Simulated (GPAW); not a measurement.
# Eigenchannels: Pd chain with one B atom in line

The transmission of a Pd chain with one B atom in line is taken apart here into eigenchannels, independent ways through the junction (PBE in GPAW, DZP basis). They are numbered by size at each energy, so that one number can stand for different waves at different energies. The atoms stand where they were built, without relaxation. Both spins are treated alike.

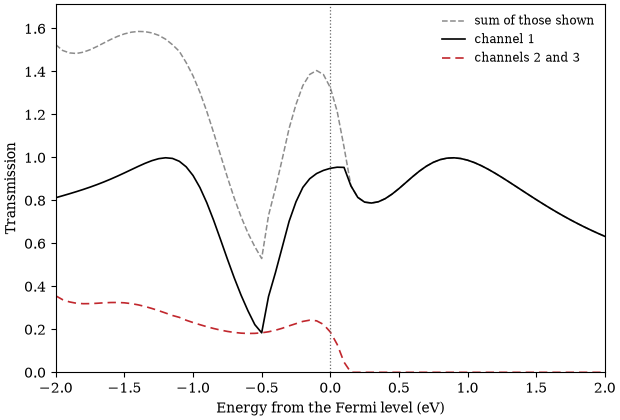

At the Fermi level channel 1, channel 2 and channel 3 pass 0.95, 0.19 and 0.19 of an electron wave for each spin; at low temperature one of them carries about 70 % of the current. In this window channel 2 passes more than a tenth only up to 0.05 eV. The leads are straight, evenly spaced chains, which a free chain of such atoms needn't be.

Unless a measurement is named, the values are calculated.

The run (GPAW, transmission, PBE, LCAO, BPd14, 15 atoms, k-mesh 1×1×2, basis dzp, transverse mesh 1×1) took 3.1 min on 2 threads of AMD EPYC 9R45 (Zen 5), shared host.
